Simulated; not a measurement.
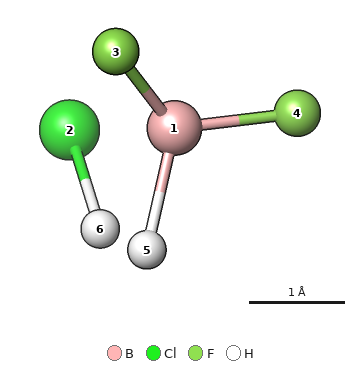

Figure 1. The input geometry (ball-and-stick view, seen at a tilt; atoms are numbered from 1 in the order of the input). Bond lengths as drawn: B–F 1.33 Å, B–H 1.34 Å and Cl–H 1.56 Å.

## Molecular dynamics, with input and output: BH₂ClF₂ (part 1 of 3)

The run: molecular dynamics of BH₂ClF₂. Method and program: RKS PBE-D4/def2-SVP.

It belongs to a series of runs on one base structure; here: dynamics from the highest image of the converged band. Figures and captions count atoms from 1; the log counts them from 0 in places.

## Log
```
Engine: dft, aarch64-unknown-linux-gnu
Functional definition: PBE
  parameter kappa = 0.804
  parameter beta = 0.06672455060314922
  exchange = pbe_x(kappa = kappa, mu = beta*pi^2/3)
  correlation = pbe_c(beta = beta)
761 factors; their error is unknown
mean field evaluation 1: about -18645.4542 eV, gradient 3.5e1 eV
mean field evaluation 2: about -18640.7360 eV, gradient 6.6e1 eV
mean field evaluation 4: about -18647.4093 eV, gradient 9.5e-1 eV
mean field evaluation 8: about -18647.4144 eV, gradient 2.6e-2 eV
mean field -18647.37538715 eV, -685.2784058328 hartree, gradient 7.3e-5 eV, S^2 0.000000; 0 other end points of the search recorded, 0 dependent functions left out
the calculation of the forces begins
reference -18647.37541230 eV, -685.2784067569 hartree; 21, 21 occupied and 49, 49 virtual orbitals, 761 factors
md step     0: t =     0.00 fs  T =   100.0 K  F+E_penalty+E_count = -18647.46505193 eV  E_kin = 0.051704 eV  conserved = -18647.41334793 eV  (23 SCF iters)
these checks for a lower state are left out or cut short: starts, cluster_reference, orbital_swaps, neighbouring_geometries, increment
761 factors; their error is unknown
mean field evaluation 16: about -18647.4103 eV, gradient 4.7e-1 eV
mean field -18647.37486985 eV, -685.2783868224 hartree, gradient 7.7e-6 eV, S^2 0.000000; 0 other end points of the search recorded, 0 dependent functions left out
the calculation of the forces begins
reference -18647.37489501 eV, -685.2783877468 hartree; 21, 21 occupied and 49, 49 virtual orbitals, 761 factors
md step     1: t =     0.50 fs  T =    99.1 K  F+E_penalty+E_count = -18647.46459113 eV  E_kin = 0.051251 eV  conserved = -18647.41334036 eV  (29 SCF iters)
[... from here on the SCF iterations and repeated set-up lines of each step are left out, up to the last step ...]
md step     2: t =     1.00 fs  T =    96.6 K  F+E_penalty+E_count = -18647.46329902 eV  E_kin = 0.049971 eV  conserved = -18647.41332759 eV  (29 SCF iters)
md step     3: t =     1.50 fs  T =    92.9 K  F+E_penalty+E_count = -18647.46136246 eV  E_kin = 0.048051 eV  conserved = -18647.41331161 eV  (29 SCF iters)
md step     4: t =     2.00 fs  T =    88.4 K  F+E_penalty+E_count = -18647.45902233 eV  E_kin = 0.045728 eV  conserved = -18647.41329441 eV  (29 SCF iters)
md step     5: t =     2.50 fs  T =    83.7 K  F+E_penalty+E_count = -18647.45654228 eV  E_kin = 0.043265 eV  conserved = -18647.41327778 eV  (29 SCF iters)
md step     6: t =     3.00 fs  T =    79.1 K  F+E_penalty+E_count = -18647.45418026 eV  E_kin = 0.040917 eV  conserved = -18647.41326316 eV  (29 SCF iters)
md step     7: t =     3.50 fs  T =    75.3 K  F+E_penalty+E_count = -18647.45216580 eV  E_kin = 0.038914 eV  conserved = -18647.41325157 eV  (28 SCF iters)
md step     8: t =     4.00 fs  T =    72.4 K  F+E_penalty+E_count = -18647.45068444 eV  E_kin = 0.037441 eV  conserved = -18647.41324329 eV  (28 SCF iters)
md step     9: t =     4.50 fs  T =    70.9 K  F+E_penalty+E_count = -18647.44987087 eV  E_kin = 0.036633 eV  conserved = -18647.41323832 eV  (28 SCF iters)
md step    10: t =     5.00 fs  T =    70.7 K  F+E_penalty+E_count = -18647.44980912 eV  E_kin = 0.036573 eV  conserved = -18647.41323618 eV  (28 SCF iters)
md step    11: t =     5.50 fs  T =    72.1 K  F+E_penalty+E_count = -18647.45053986 eV  E_kin = 0.037304 eV  conserved = -18647.41323591 eV  (28 SCF iters)
md step    12: t =     6.00 fs  T =    75.1 K  F+E_penalty+E_count = -18647.45207316 eV  E_kin = 0.038837 eV  conserved = -18647.41323654 eV  (28 SCF iters)
md step    13: t =     6.50 fs  T =    79.6 K  F+E_penalty+E_count = -18647.45440392 eV  E_kin = 0.041167 eV  conserved = -18647.41323733 eV  (28 SCF iters)
md step    14: t =     7.00 fs  T =    85.7 K  F+E_penalty+E_count = -18647.45752671 eV  E_kin = 0.044289 eV  conserved = -18647.41323726 eV  (28 SCF iters)
md step    15: t =     7.50 fs  T =    93.2 K  F+E_penalty+E_count = -18647.46144907 eV  E_kin = 0.048213 eV  conserved = -18647.41323583 eV  (28 SCF iters)
md step    16: t =     8.00 fs  T =   102.4 K  F+E_penalty+E_count = -18647.46619929 eV  E_kin = 0.052966 eV  conserved = -18647.41323288 eV  (26 SCF iters)
md step    17: t =     8.50 fs  T =   113.3 K  F+E_penalty+E_count = -18647.47182870 eV  E_kin = 0.058600 eV  conserved = -18647.41322859 eV  (27 SCF iters)
md step    18: t =     9.00 fs  T =   126.1 K  F+E_penalty+E_count = -18647.47840857 eV  E_kin = 0.065185 eV  conserved = -18647.41322346 eV  (27 SCF iters)
md step    19: t =     9.50 fs  T =   140.8 K  F+E_penalty+E_count = -18647.48602229 eV  E_kin = 0.072804 eV  conserved = -18647.41321816 eV  (27 SCF iters)
md step    20: t =    10.00 fs  T =   157.7 K  F+E_penalty+E_count = -18647.49475494 eV  E_kin = 0.081542 eV  conserved = -18647.41321333 eV  (27 SCF iters)
md step    21: t =    10.50 fs  T =   176.9 K  F+E_penalty+E_count = -18647.50468362 eV  E_kin = 0.091475 eV  conserved = -18647.41320900 eV  (27 SCF iters)
md step    22: t =    11.00 fs  T =   198.6 K  F+E_penalty+E_count = -18647.51587466 eV  E_kin = 0.102669 eV  conserved = -18647.41320545 eV  (27 SCF iters)
md step    23: t =    11.50 fs  T =   222.8 K  F+E_penalty+E_count = -18647.52838673 eV  E_kin = 0.115185 eV  conserved = -18647.41320160 eV  (27 SCF iters)
md step    24: t =    12.00 fs  T =   249.7 K  F+E_penalty+E_count = -18647.54228566 eV  E_kin = 0.129089 eV  conserved = -18647.41319624 eV  (27 SCF iters)
md step    25: t =    12.50 fs  T =   279.4 K  F+E_penalty+E_count = -18647.55766299 eV  E_kin = 0.144475 eV  conserved = -18647.41318833 eV  (27 SCF iters, 3 dispersion substeps)
md step    26: t =    13.00 fs  T =   312.3 K  F+E_penalty+E_count = -18647.57465355 eV  E_kin = 0.161476 eV  conserved = -18647.41317728 eV  (27 SCF iters, 3 dispersion substeps)
md step    27: t =    13.50 fs  T =   348.7 K  F+E_penalty+E_count = -18647.59344386 eV  E_kin = 0.180280 eV  conserved = -18647.41316347 eV  (27 SCF iters, 3 dispersion substeps)
md step    28: t =    14.00 fs  T =   389.0 K  F+E_penalty+E_count = -18647.61426528 eV  E_kin = 0.201117 eV  conserved = -18647.41314873 eV  (27 SCF iters, 3 dispersion substeps)
md step    29: t =    14.50 fs  T =   433.7 K  F+E_penalty+E_count = -18647.63736741 eV  E_kin = 0.224231 eV  conserved = -18647.41313594 eV  (27 SCF iters, 3 dispersion substeps)
md step    30: t =    15.00 fs  T =   483.2 K  F+E_penalty+E_count = -18647.66297399 eV  E_kin = 0.249845 eV  conserved = -18647.41312916 eV  (27 SCF iters, 3 dispersion substeps)
md step    31: t =    15.50 fs  T =   537.9 K  F+E_penalty+E_count = -18647.69122482 eV  E_kin = 0.278092 eV  conserved = -18647.41313269 eV  (25 SCF iters, 3 dispersion substeps)
md step    32: t =    16.00 fs  T =   597.6 K  F+E_penalty+E_count = -18647.72211541 eV  E_kin = 0.308965 eV  conserved = -18647.41314994 eV  (26 SCF iters, 3 dispersion substeps)
md step    33: t =    16.50 fs  T =   662.0 K  F+E_penalty+E_count = -18647.75545080 eV  E_kin = 0.342269 eV  conserved = -18647.41318175 eV  (26 SCF iters, 3 dispersion substeps)
md step    34: t =    17.00 fs  T =   730.3 K  F+E_penalty+E_count = -18647.79083865 eV  E_kin = 0.377614 eV  conserved = -18647.41322446 eV  (26 SCF iters, 3 dispersion substeps)
md step    35: t =    17.50 fs  T =   801.6 K  F+E_penalty+E_count = -18647.82775006 eV  E_kin = 0.414481 eV  conserved = -18647.41326888 eV  (26 SCF iters, 3 dispersion substeps)
md step    36: t =    18.00 fs  T =   874.9 K  F+E_penalty+E_count = -18647.86566252 eV  E_kin = 0.452361 eV  conserved = -18647.41330197 eV  (26 SCF iters, 3 dispersion substeps)
md step    37: t =    18.50 fs  T =   949.5 K  F+E_penalty+E_count = -18647.90425483 eV  E_kin = 0.490942 eV  conserved = -18647.41331238 eV  (26 SCF iters, 3 dispersion substeps)
md step    38: t =    19.00 fs  T =  1025.6 K  F+E_penalty+E_count = -18647.94356412 eV  E_kin = 0.530265 eV  conserved = -18647.41329936 eV  (26 SCF iters, 3 dispersion substeps)
md step    39: t =    19.50 fs  T =  1103.8 K  F+E_penalty+E_count = -18647.98397295 eV  E_kin = 0.570695 eV  conserved = -18647.41327842 eV  (26 SCF iters, 3 dispersion substeps)
md step    40: t =    20.00 fs  T =  1185.0 K  F+E_penalty+E_count = -18648.02594321 eV  E_kin = 0.612667 eV  conserved = -18647.41327626 eV  (26 SCF iters, 3 dispersion substeps)
md step    41: t =    20.50 fs  T =  1269.3 K  F+E_penalty+E_count = -18648.06957545 eV  E_kin = 0.656261 eV  conserved = -18647.41331458 eV  (27 SCF iters, 3 dispersion substeps)
md step    42: t =    21.00 fs  T =  1355.6 K  F+E_penalty+E_count = -18648.11426602 eV  E_kin = 0.700875 eV  conserved = -18647.41339068 eV  (26 SCF iters, 3 dispersion substeps)
md step    43: t =    21.50 fs  T =  1441.5 K  F+E_penalty+E_count = -18648.15876975 eV  E_kin = 0.745293 eV  conserved = -18647.41347660 eV  (26 SCF iters, 3 dispersion substeps)
md step    44: t =    22.00 fs  T =  1524.4 K  F+E_penalty+E_count = -18648.20168774 eV  E_kin = 0.788151 eV  conserved = -18647.41353700 eV  (26 SCF iters, 3 dispersion substeps)
md step    45: t =    22.50 fs  T =  1602.4 K  F+E_penalty+E_count = -18648.24205186 eV  E_kin = 0.828500 eV  conserved = -18647.41355227 eV  (26 SCF iters, 3 dispersion substeps)
md step    46: t =    23.00 fs  T =  1675.1 K  F+E_penalty+E_count = -18648.27963225 eV  E_kin = 0.866105 eV  conserved = -18647.41352715 eV  (27 SCF iters, 3 dispersion substeps)
md step    47: t =    23.50 fs  T =  1743.3 K  F+E_penalty+E_count = -18648.31484475 eV  E_kin = 0.901359 eV  conserved = -18647.41348542 eV  (26 SCF iters, 3 dispersion substeps)
md step    48: t =    24.00 fs  T =  1808.2 K  F+E_penalty+E_count = -18648.34837382 eV  E_kin = 0.934918 eV  conserved = -18647.41345617 eV  (26 SCF iters, 3 dispersion substeps)
md step    49: t =    24.50 fs  T =  1870.8 K  F+E_penalty+E_count = -18648.38072685 eV  E_kin = 0.967265 eV  conserved = -18647.41346149 eV  (26 SCF iters, 3 dispersion substeps)
md step    50: t =    25.00 fs  T =  1931.0 K  F+E_penalty+E_count = -18648.41190214 eV  E_kin = 0.998396 eV  conserved = -18647.41350625 eV  (27 SCF iters, 3 dispersion substeps)
md step    51: t =    25.50 fs  T =  1987.7 K  F+E_penalty+E_count = -18648.44130034 eV  E_kin = 1.027724 eV  conserved = -18647.41357613 eV  (27 SCF iters, 3 dispersion substeps)
md step    52: t =    26.00 fs  T =  2039.1 K  F+E_penalty+E_count = -18648.46794172 eV  E_kin = 1.054303 eV  conserved = -18647.41363894 eV  (27 SCF iters, 3 dispersion substeps)
md step    53: t =    26.50 fs  T =  2083.6 K  F+E_penalty+E_count = -18648.49095879 eV  E_kin = 1.077300 eV  conserved = -18647.41365861 eV  (27 SCF iters, 3 dispersion substeps)
md step    54: t =    27.00 fs  T =  2120.8 K  F+E_penalty+E_count = -18648.51014410 eV  E_kin = 1.096526 eV  conserved = -18647.41361804 eV  (27 SCF iters, 3 dispersion substeps)
md step    55: t =    27.50 fs  T =  2152.0 K  F+E_penalty+E_count = -18648.52619227 eV  E_kin = 1.112653 eV  conserved = -18647.41353906 eV  (27 SCF iters, 3 dispersion substeps)
md step    56: t =    28.00 fs  T =  2179.5 K  F+E_penalty+E_count = -18648.54035748 eV  E_kin = 1.126883 eV  conserved = -18647.41347446 eV  (24 SCF iters, 3 dispersion substeps)
md step    57: t =    28.50 fs  T =  2205.2 K  F+E_penalty+E_count = -18648.55365553 eV  E_kin = 1.140184 eV  conserved = -18647.41347190 eV  (27 SCF iters, 3 dispersion substeps)
md step    58: t =    29.00 fs  T =  2229.3 K  F+E_penalty+E_count = -18648.56617423 eV  E_kin = 1.152642 eV  conserved = -18647.41353190 eV  (26 SCF iters, 3 dispersion substeps)
md step    59: t =    29.50 fs  T =  2250.2 K  F+E_penalty+E_count = -18648.57707396 eV  E_kin = 1.163467 eV  conserved = -18647.41360658 eV  (27 SCF iters, 3 dispersion substeps)
md step    60: t =    30.00 fs  T =  2266.1 K  F+E_penalty+E_count = -18648.58528980 eV  E_kin = 1.171649 eV  conserved = -18647.41364119 eV  (27 SCF iters, 3 dispersion substeps)
md step    61: t =    30.50 fs  T =  2275.9 K  F+E_penalty+E_count = -18648.59035694 eV  E_kin = 1.176744 eV  conserved = -18647.41361261 eV  (27 SCF iters, 3 dispersion substeps)
md step    62: t =    31.00 fs  T =  2280.7 K  F+E_penalty+E_count = -18648.59276814 eV  E_kin = 1.179229 eV  conserved = -18647.41353888 eV  (26 SCF iters, 3 dispersion substeps)
md step    63: t =    31.50 fs  T =  2282.7 K  F+E_penalty+E_count = -18648.59370687 eV  E_kin = 1.180246 eV  conserved = -18647.41346050 eV  (26 SCF iters, 3 dispersion substeps)
md step    64: t =    32.00 fs  T =  2284.2 K  F+E_penalty+E_count = -18648.59442204 eV  E_kin = 1.181006 eV  conserved = -18647.41341568 eV  (26 SCF iters, 3 dispersion substeps)
md step    65: t =    32.50 fs  T =  2286.5 K  F+E_penalty+E_count = -18648.59562678 eV  E_kin = 1.182202 eV  conserved = -18647.41342475 eV  (25 SCF iters, 3 dispersion substeps)
md step    66: t =    33.00 fs  T =  2289.4 K  F+E_penalty+E_count = -18648.59718195 eV  E_kin = 1.183700 eV  conserved = -18647.41348234 eV  (27 SCF iters, 3 dispersion substeps)
md step    67: t =    33.50 fs  T =  2291.1 K  F+E_penalty+E_count = -18648.59816665 eV  E_kin = 1.184605 eV  conserved = -18647.41356203 eV  (27 SCF iters, 3 dispersion substeps)
md step    68: t =    34.00 fs  T =  2289.3 K  F+E_penalty+E_count = -18648.59729834 eV  E_kin = 1.183674 eV  conserved = -18647.41362385 eV  (27 SCF iters, 3 dispersion substeps)
md step    69: t =    34.50 fs  T =  2282.1 K  F+E_penalty+E_count = -18648.59356087 eV  E_kin = 1.179928 eV  conserved = -18647.41363335 eV  (25 SCF iters, 3 dispersion substeps)
md step    70: t =    35.00 fs  T =  2269.0 K  F+E_penalty+E_count = -18648.58673357 eV  E_kin = 1.173147 eV  conserved = -18647.41358617 eV  (25 SCF iters, 3 dispersion substeps)
md step    71: t =    35.50 fs  T =  2251.1 K  F+E_penalty+E_count = -18648.57744961 eV  E_kin = 1.163931 eV  conserved = -18647.41351889 eV  (25 SCF iters, 3 dispersion substeps)
md step    72: t =    36.00 fs  T =  2230.3 K  F+E_penalty+E_count = -18648.56664257 eV  E_kin = 1.153154 eV  conserved = -18647.41348850 eV  (26 SCF iters, 3 dispersion substeps)
md step    73: t =    36.50 fs  T =  2207.2 K  F+E_penalty+E_count = -18648.55471681 eV  E_kin = 1.141192 eV  conserved = -18647.41352523 eV  (27 SCF iters, 3 dispersion substeps)
md step    74: t =    37.00 fs  T =  2180.7 K  F+E_penalty+E_count = -18648.54110640 eV  E_kin = 1.127500 eV  conserved = -18647.41360684 eV  (27 SCF iters, 3 dispersion substeps)
md step    75: t =    37.50 fs  T =  2148.7 K  F+E_penalty+E_count = -18648.52461312 eV  E_kin = 1.110939 eV  conserved = -18647.41367390 eV  (26 SCF iters, 3 dispersion substeps)
md step    76: t =    38.00 fs  T =  2109.3 K  F+E_penalty+E_count = -18648.50427201 eV  E_kin = 1.090593 eV  conserved = -18647.41367878 eV  (27 SCF iters, 3 dispersion substeps)
md step    77: t =    38.50 fs  T =  2062.6 K  F+E_penalty+E_count = -18648.48006522 eV  E_kin = 1.066451 eV  conserved = -18647.41361389 eV  (27 SCF iters, 3 dispersion substeps)
md step    78: t =    39.00 fs  T =  2010.5 K  F+E_penalty+E_count = -18648.45303787 eV  E_kin = 1.039530 eV  conserved = -18647.41350829 eV  (27 SCF iters, 3 dispersion substeps)
md step    79: t =    39.50 fs  T =  1956.2 K  F+E_penalty+E_count = -18648.42485342 eV  E_kin = 1.011449 eV  conserved = -18647.41340475 eV  (27 SCF iters, 3 dispersion substeps)
md step    80: t =    40.00 fs  T =  1902.8 K  F+E_penalty+E_count = -18648.39713512 eV  E_kin = 0.983799 eV  conserved = -18647.41333660 eV  (27 SCF iters, 3 dispersion substeps)
md step    81: t =    40.50 fs  T =  1852.1 K  F+E_penalty+E_count = -18648.37094412 eV  E_kin = 0.957628 eV  conserved = -18647.41331574 eV  (26 SCF iters, 3 dispersion substeps)
md step    82: t =    41.00 fs  T =  1805.0 K  F+E_penalty+E_count = -18648.34658820 eV  E_kin = 0.933258 eV  conserved = -18647.41333015 eV  (27 SCF iters, 3 dispersion substeps)
md step    83: t =    41.50 fs  T =  1760.9 K  F+E_penalty+E_count = -18648.32380837 eV  E_kin = 0.910460 eV  conserved = -18647.41334852 eV  (26 SCF iters, 3 dispersion substeps)
md step    84: t =    42.00 fs  T =  1719.3 K  F+E_penalty+E_count = -18648.30227166 eV  E_kin = 0.888938 eV  conserved = -18647.41333347 eV  (27 SCF iters, 3 dispersion substeps)
md step    85: t =    42.50 fs  T =  1680.5 K  F+E_penalty+E_count = -18648.28214933 eV  E_kin = 0.868884 eV  conserved = -18647.41326525 eV  (27 SCF iters, 3 dispersion substeps)
md step    86: t =    43.00 fs  T =  1646.4 K  F+E_penalty+E_count = -18648.26442125 eV  E_kin = 0.851260 eV  conserved = -18647.41316145 eV  (27 SCF iters, 3 dispersion substeps)
md step    87: t =    43.50 fs  T =  1619.9 K  F+E_penalty+E_count = -18648.25061031 eV  E_kin = 0.837537 eV  conserved = -18647.41307336 eV  (25 SCF iters, 3 dispersion substeps)
md step    88: t =    44.00 fs  T =  1603.3 K  F+E_penalty+E_count = -18648.24200789 eV  E_kin = 0.828954 eV  conserved = -18647.41305401 eV  (24 SCF iters, 3 dispersion substeps)
md step    89: t =    44.50 fs  T =  1597.1 K  F+E_penalty+E_count = -18648.23889567 eV  E_kin = 0.825781 eV  conserved = -18647.41311446 eV  (25 SCF iters, 3 dispersion substeps)
md step    90: t =    45.00 fs  T =  1599.8 K  F+E_penalty+E_count = -18648.24038485 eV  E_kin = 0.827171 eV  conserved = -18647.41321355 eV  (25 SCF iters, 3 dispersion substeps)
md step    91: t =    45.50 fs  T =  1608.6 K  F+E_penalty+E_count = -18648.24501466 eV  E_kin = 0.831722 eV  conserved = -18647.41329256 eV  (25 SCF iters, 3 dispersion substeps)
md step    92: t =    46.00 fs  T =  1621.4 K  F+E_penalty+E_count = -18648.25162472 eV  E_kin = 0.838307 eV  conserved = -18647.41331741 eV  (26 SCF iters, 3 dispersion substeps)
md step    93: t =    46.50 fs  T =  1637.4 K  F+E_penalty+E_count = -18648.25987204 eV  E_kin = 0.846578 eV  conserved = -18647.41329447 eV  (25 SCF iters, 3 dispersion substeps)
md step    94: t =    47.00 fs  T =  1657.3 K  F+E_penalty+E_count = -18648.27013666 eV  E_kin = 0.856879 eV  conserved = -18647.41325784 eV  (26 SCF iters, 3 dispersion substeps)
md step    95: t =    47.50 fs  T =  1682.2 K  F+E_penalty+E_count = -18648.28300041 eV  E_kin = 0.869756 eV  conserved = -18647.41324461 eV  (26 SCF iters, 3 dispersion substeps)
```

The PBE-D4/def2-SVP dynamics run behind this (6 atoms in its input) took 4.9 min (wall time) on one thread of Arm Neoverse V1, with a peak memory of 0.11 GiB. Command: `dft run input.yaml --threads 1 --pin off --max-ram 2048MiB --backend cpu --events-out ev --progress --plain --runs-dir out`. The host was shared, so the time is rough. The program was a development build.
